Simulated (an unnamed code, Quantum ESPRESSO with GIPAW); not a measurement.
# Telling kinds of oxygen apart in MgAl₂Si₉N₈O₁₀ glass

The model of silicon aluminium oxynitride glass has 30 atoms (MgAl₂Si₉N₈O₁₀). It was melted and quenched by classical molecular dynamics and then relaxed with PBE. Each point is one O atom, with its shielding from a GIPAW calculation (PBE, Quantum ESPRESSO), turned into a shift against liquid water by a line through measured crystals, and its coupling from the field gradient by the unnamed code.

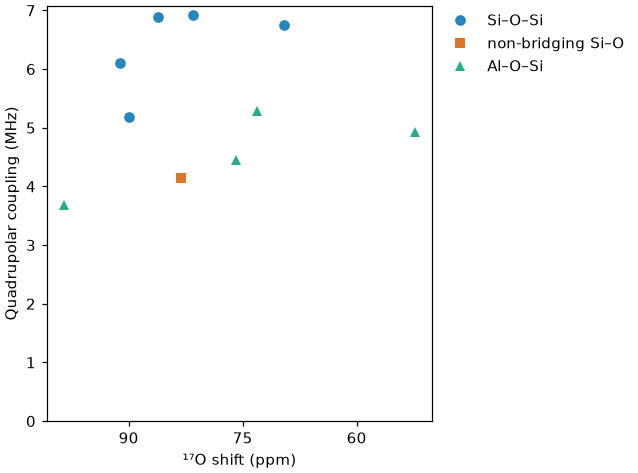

Oxygens in Si–O–Si bridges average 83.6 ppm and oxygens in Al–O–Si bridges 75.0 ppm. They overlap on this axis, so a line's position alone doesn't always tell them apart. Computed so, ¹⁷O couplings come out about 10 to 20 % above those measured in silica. With so few atoms and so fast a quench the model tells how the surroundings show in the spectrum, not how common each is in a real glass.

Measured cost of this study's runs, whether or not they are used above (PBE, MgAl2Si9N8O10, 30 atoms, k-mesh 2×2×2), on shared hosts:

| program | run | cutoff | hardware | wall time |
| --- | --- | --- | --- | --- |
| unnamed code | cell relaxation | 420 eV | 4 threads of Arm Neoverse V1 | 36 s |
| unnamed code | SCF and fields at the nuclei | 420 eV | 4 threads of Arm Neoverse V1 | 8.8 s |

Each time is that of one step. Some steps read the files of earlier runs, which need not all be listed here.

[This study's Quantum ESPRESSO runs used a patched development version (8.0dev).]
